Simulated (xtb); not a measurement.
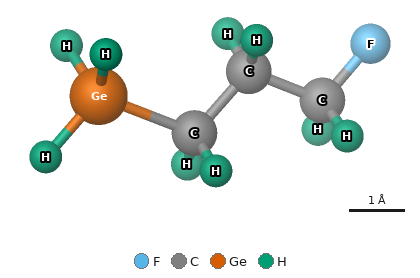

The starting structure (ball-and-stick view, seen at a tilt). Sticks mark near contacts. Bond lengths as drawn: C–C 1.52 Å, C–F 1.37 Å, C–Ge 1.97 Å, C–H 1.09 to 1.10 Å and Ge–H 1.49 Å.

## C3H9FGe: geometry relaxation (part 1 of 3)

- system: C3H9FGe, SMILES FCC[CH2][GeH3]
- method: GFN2-xTB (xtb 6.7.1)

The geometry comes from this level: GFN2-xTB.

Input file (coord):
```
$coord
     -2.718446619319      3.007858175306      4.312430605441  f
     -2.279123089866      2.629723977768      1.780084214875  c
     -0.441647892586      0.451058728687      1.397225702026  c
      0.073075709239     -0.011243870442     -1.396488708837  c
      2.458042359346     -2.833436454003     -1.915407502659  ge
     -1.518942961713      4.406765733582      1.038706861662  h
     -4.116976232371      2.237851471304      0.911622779781  h
     -1.236428906081     -1.247011372379      2.263173801374  h
      1.320653999456      0.888851579979      2.381565143082  h
      0.843876098213      1.698674813426     -2.256106225668  h
     -1.696539422905     -0.423714391664     -2.374081827629  h
      1.433092703871     -5.226736796319     -0.827775631631  h
      4.927309691872     -2.308678406455     -0.654242081607  h
      2.952073460107     -3.269982086052     -4.660707130210  h
$end
```

File xcontrol:
```
$chrg 0
$spin 0
$end
```

Machine: 1 thread of Intel Xeon @ 2.50GHz (Skylake/Cascade Lake), 189 GiB of memory available, shared host.

Run as:
```bash
xtb coord -I xcontrol --gfn2 --opt vtight --parallel 1 > xtb.out 2> xtb.err
```

What the program printed:
```
* xtb version 6.7.1
   ID    Z sym.   atoms
    1    9 f      1
    2    6 c      2-4
    3   32 ge     5
    4    1 h      6-14

           -------------------------------------------------
          |                Calculation Setup                |
           -------------------------------------------------

          program call               : xtb coord -I xcontrol --gfn2 --opt vtight --parallel 1
          coordinate file            : coord
          omp threads                :                     1

           -------------------------------------------------
          |                 G F N 2 - x T B                 |
           -------------------------------------------------

      * Hamiltonian:
        H0-scaling (s, p, d)           1.850000    2.230000    2.230000
        zeta-weighting                 0.500000
      * Dispersion:
        s8                             2.700000
        a1                             0.520000
        a2                             5.000000
        s9                             5.000000
      * Repulsion:
        kExp                           1.500000    1.000000
        rExp                           1.000000
      * Coulomb:
        alpha                          2.000000
        third order                    shell-resolved
        anisotropic                    true
        a3                             3.000000
        a5                             4.000000
        cn-shift                       1.200000
        cn-exp                         4.000000
        max-rad                        5.000000

          ...................................................
          :                      SETUP                      :
          :.................................................:
          :  # basis functions                  35          :
          :  # atomic orbitals                  34          :
          :  # shells                           20          :
          :  # electrons                        32          :
          :  max. iterations                   250          :
          :  Hamiltonian                  GFN2-xTB          :
          :  restarted?                      false          :
          :  GBSA solvation                  false          :
          :  PC potential                    false          :
          :  electronic temp.          300.0000000     K    :
          :  accuracy                    1.0000000          :
          :  -> integral cutoff          0.2500000E+02      :
          :  -> integral neglect         0.1000000E-07      :
          :  -> SCF convergence          0.1000000E-05 Eh   :
          :  -> wf. convergence          0.1000000E-03 e    :
          :  Broyden damping             0.4000000          :
          :  net charge                          0          :
          :  unpaired electrons                  0          :
          ...................................................

 iter      E             dE          RMSdq      gap      omega  full diag
   1    -17.7370489 -0.177370E+02  0.353E+00    7.03       0.0  T
   2    -17.7832028 -0.461539E-01  0.469E+00    8.48       1.0  T
   3    -17.8135547 -0.303519E-01  0.285E+00    8.14       1.0  T
   4    -17.8090731  0.448166E-02  0.171E+00    8.39       1.0  T
   5    -17.8172469 -0.817381E-02  0.162E-01    8.17       1.0  T
   6    -17.8172955 -0.486003E-04  0.505E-02    8.14       1.0  T
   7    -17.8172985 -0.300160E-05  0.126E-02    8.14       2.1  T
   8    -17.8172986 -0.132523E-06  0.427E-03    8.14       6.3  T
   9    -17.8172987 -0.488578E-07  0.150E-03    8.14      17.8  T
  10    -17.8172987 -0.208313E-08  0.369E-04    8.14      72.5  T
  11    -17.8172987 -0.118089E-09  0.134E-04    8.14     199.1  T

   *** convergence criteria satisfied after 11 iterations ***

         #    Occupation            Energy/Eh            Energy/eV
      -------------------------------------------------------------
         1        2.0000           -0.8041435             -21.8819
       ...           ...                  ...                  ...
        10        2.0000           -0.4773944             -12.9906
        11        2.0000           -0.4638233             -12.6213
        12        2.0000           -0.4622886             -12.5795
        13        2.0000           -0.4433922             -12.0653
        14        2.0000           -0.4432568             -12.0616
        15        2.0000           -0.4411658             -12.0047
        16        2.0000           -0.4235669             -11.5258 (HOMO)
        17                         -0.1244896              -3.3875 (LUMO)
        18                         -0.1092178              -2.9720
        19                         -0.1082196              -2.9448
        20                          0.0054122               0.1473
        21                          0.0068576               0.1866
       ...                                ...                  ...
        34                          1.1752142              31.9792
      -------------------------------------------------------------
                  HL-Gap            0.2990773 Eh            8.1383 eV
             Fermi-level           -0.2740282 Eh           -7.4567 eV

 SCC (total)                   0 d,  0 h,  0 min,  0.052 sec
 SCC setup                      ...        0 min,  0.000 sec (  0.356%)
 Dispersion                     ...        0 min,  0.000 sec (  0.254%)
 classical contributions        ...        0 min,  0.000 sec (  0.088%)
 integral evaluation            ...        0 min,  0.010 sec ( 19.583%)
 iterations                     ...        0 min,  0.036 sec ( 68.123%)
 molecular gradient             ...        0 min,  0.006 sec ( 10.998%)
 printout                       ...        0 min,  0.000 sec (  0.531%)

         :::::::::::::::::::::::::::::::::::::::::::::::::::::
         ::                     SUMMARY                     ::
         :::::::::::::::::::::::::::::::::::::::::::::::::::::
         :: total energy             -17.656030851890 Eh    ::
         :: gradient norm              0.000583115041 Eh/a0 ::
         :: HOMO-LUMO gap              8.138307635669 eV    ::
         ::.................................................::
         :: SCC energy               -17.817294920975 Eh    ::
         :: -> isotropic ES            0.013888101444 Eh    ::
         :: -> anisotropic ES          0.001443675263 Eh    ::
         :: -> anisotropic XC          0.001693758426 Eh    ::
         :: -> dispersion             -0.007240519444 Eh    ::
         :: repulsion energy           0.161264069086 Eh    ::
         :: add. restraining           0.000000000000 Eh    ::
         :: total charge              -0.000000000000 e     ::
         :::::::::::::::::::::::::::::::::::::::::::::::::::::

      -----------------------------------------------------------
     |                   =====================                   |
     |                        A N C O P T                        |
     |                   =====================                   |
     |               Approximate Normal Coordinate               |
     |                Rational Function Optimizer                |
      -----------------------------------------------------------
      -----------------------------------------------------------
     |                   =====================                   |
     |                        A N C O P T                        |
     |                   =====================                   |
     |               Approximate Normal Coordinate               |
     |                Rational Function Optimizer                |
      -----------------------------------------------------------

          ...................................................
          :                      SETUP                      :
          :.................................................:
          :   optimization level         verytight          :
          :   max. optcycles                   280          :
          :   ANC micro-cycles                  20          :
          :   degrees of freedom                36          :
          :.................................................:
          :   RF solver                   davidson          :
          :   write xtbopt.log                true          :
          :   linear?                        false          :
          :   energy convergence         0.1000000E-06 Eh   :
          :   grad. convergence          0.2000000E-03 Eh/α :
          :   maxmium RF displ.          1.0000000          :
          :   Hlow (freq-cutoff)         0.1000000E-01      :
          :   Hmax (freq-cutoff)         5.0000000          :
          :   S6 in model hess.         20.0000000          :
          ...................................................

generating ANC from exact Hessian ...
Using Lindh-Hessian (1995)
 Shifting diagonal of input Hessian by    8.4651634794956614E-003
 Lowest  eigenvalues of input Hessian
    0.000000    0.000000    0.000000    0.000000    0.000000    0.000000
    0.010000    0.010680    0.011030    0.017591    0.018193    0.018342
    0.018538    0.025506    0.026916    0.030542    0.041883    0.047525
 Highest eigenvalues
    1.012595    1.083940    1.176915    1.189255    1.220465    1.475230

........................................................................
.............................. CYCLE    1 ..............................
........................................................................

 iter      E             dE          RMSdq      gap      omega  full diag
   1    -17.8172987 -0.178173E+02  0.378E-05    8.14       0.0  T
   2    -17.8172987 -0.223821E-12  0.120E-05    8.14    2224.2  T
   3    -17.8172987  0.422773E-12  0.223E-05    8.14    1195.8  T
     SCC iter.                  ...        0 min,  0.003 sec
     gradient                   ...        0 min,  0.006 sec
 * total energy  :   -17.6560309 Eh     change       -0.2576783E-10 Eh
   gradient norm :     0.0005829 Eh/α   predicted     0.0000000E+00 (-100.00%)
   displ. norm   :     0.0173921 α      lambda       -0.3313644E-05
   maximum displ.:     0.0109286 α      in ANC's #3, #8, #9, ...

........................................................................
.............................. CYCLE    2 ..............................
........................................................................

 iter      E             dE          RMSdq      gap      omega  full diag
   1    -17.8172896 -0.178173E+02  0.440E-02    8.14       0.0  T
   2    -17.8172897 -0.159328E-06  0.240E-02    8.15       1.1  T
   3    -17.8172892  0.495102E-06  0.159E-02    8.14       1.7  T
   4    -17.8172899 -0.617046E-06  0.282E-03    8.15       9.5  T
   5    -17.8172899 -0.344161E-07  0.626E-04    8.15      42.7  T
   6    -17.8172899 -0.313555E-09  0.166E-04    8.15     161.4  T
     SCC iter.                  ...        0 min,  0.005 sec
     gradient                   ...        0 min,  0.005 sec
 * total energy  :   -17.6560316 Eh     change       -0.7424385E-06 Eh
   gradient norm :     0.0004036 Eh/α   predicted    -0.1655787E-05 ( 123.02%)
   displ. norm   :     0.0096443 α      lambda       -0.1732511E-05
   maximum displ.:     0.0063685 α      in ANC's #3, #7, #9, ...

........................................................................
.............................. CYCLE    3 ..............................
........................................................................

 iter      E             dE          RMSdq      gap      omega  full diag
   1    -17.8172720 -0.178173E+02  0.208E-02    8.15       0.0  T
   2    -17.8172720 -0.250310E-07  0.115E-02    8.14       2.3  T
   3    -17.8172719  0.103343E-06  0.651E-03    8.15       4.1  T
   4    -17.8172720 -0.122471E-06  0.675E-04    8.14      39.6  T
   5    -17.8172720 -0.160195E-08  0.333E-04    8.14      80.3  T
     SCC iter.                  ...        0 min,  0.005 sec
     gradient                   ...        0 min,  0.006 sec
 * total energy  :   -17.6560331 Eh     change       -0.1456981E-05 Eh
   gradient norm :     0.0001292 Eh/α   predicted    -0.8651792E-06 ( -40.62%)
   displ. norm   :     0.0072870 α      lambda       -0.3118839E-06
   maximum displ.:     0.0062330 α      in ANC's #3, #7, #4, ...

........................................................................
.............................. CYCLE    4 ..............................
........................................................................

 iter      E             dE          RMSdq      gap      omega  full diag
   1    -17.8172663 -0.178173E+02  0.987E-03    8.14       0.0  T
   2    -17.8172663 -0.687473E-08  0.595E-03    8.14       4.5  T
   3    -17.8172663  0.279163E-07  0.317E-03    8.14       8.4  T
   4    -17.8172663 -0.326504E-07  0.498E-04    8.14      53.7  T
   5    -17.8172663 -0.122763E-08  0.111E-04    8.14     240.5  T
     SCC iter.                  ...        0 min,  0.004 sec
     gradient                   ...        0 min,  0.005 sec
 * total energy  :   -17.6560333 Eh     change       -0.2008474E-06 Eh
   gradient norm :     0.0000908 Eh/α   predicted    -0.1539414E-06 ( -23.35%)
   displ. norm   :     0.0041436 α      lambda       -0.1329932E-06
   maximum displ.:     0.0035850 α      in ANC's #3, #8, #6, ...

........................................................................
.............................. CYCLE    5 ..............................
........................................................................

 iter      E             dE          RMSdq      gap      omega  full diag
   1    -17.8172716 -0.178173E+02  0.651E-03    8.14       0.0  T
   2    -17.8172716 -0.165359E-08  0.361E-03    8.14       7.4  T
   3    -17.8172716  0.117188E-07  0.223E-03    8.14      12.0  T
   4    -17.8172716 -0.138030E-07  0.220E-04    8.14     121.6  T
   5    -17.8172716 -0.228088E-09  0.536E-05    8.14     498.8  T
     SCC iter.                  ...        0 min,  0.004 sec
     gradient                   ...        0 min,  0.005 sec
 * total energy  :   -17.6560334 Eh     change       -0.1239421E-06 Eh
   gradient norm :     0.0000380 Eh/α   predicted    -0.6774578E-07 ( -45.34%)
   displ. norm   :     0.0027102 α      lambda       -0.3560064E-07
   maximum displ.:     0.0023763 α      in ANC's #3, #6, #1, ...

........................................................................
.............................. CYCLE    6 ..............................
........................................................................

 iter      E             dE          RMSdq      gap      omega  full diag
   1    -17.8172740 -0.178173E+02  0.274E-03    8.14       0.0  T
   2    -17.8172740 -0.141689E-09  0.162E-03    8.14      16.5  T
   3    -17.8172740  0.727468E-09  0.461E-04    8.14      58.0  T
   4    -17.8172740 -0.789342E-09  0.132E-04    8.14     202.8  T
     SCC iter.                  ...        0 min,  0.005 sec
     gradient                   ...        0 min,  0.006 sec
 * total energy  :   -17.6560334 Eh     change       -0.3305010E-07 Eh
   gradient norm :     0.0000230 Eh/α   predicted    -0.1810722E-07 ( -45.21%)
   displ. norm   :     0.0017352 α      lambda       -0.9337718E-08
   maximum displ.:     0.0014197 α      in ANC's #3, #6, #1, ...

   *** GEOMETRY OPTIMIZATION CONVERGED AFTER 6 ITERATIONS ***

------------------------------------------------------------------------
 total energy gain   :        -0.0000026 Eh       -0.0016 kcal/mol
 total RMSD          :         0.0084097 a0        0.0045 Å
 total power (kW/mol):        -0.0011190 (step)   -0.0811 (real)
------------------------------------------------------------------------

 ANCopt (total)                0 d,  0 h,  0 min,  0.083 sec
 optimizer setup                ...        0 min,  0.000 sec (  0.165%)
 model hessian                  ...        0 min,  0.003 sec (  4.047%)
 ANC generation                 ...        0 min,  0.001 sec (  0.955%)
 coordinate transformation      ...        0 min,  0.000 sec (  0.157%)
 single point calculation       ...        0 min,  0.074 sec ( 89.696%)
 optimization log               ...        0 min,  0.001 sec (  1.001%)
 hessian update                 ...        0 min,  0.000 sec (  0.156%)
 rational function              ...        0 min,  0.001 sec (  1.471%)
```

Time and hardware: the xtb run behind this (14 atoms in its input) took 0.44 s of wall time on one thread of Intel Xeon at 2.5 GHz (Skylake/Cascade Lake). The machine was shared, so the time is rough.
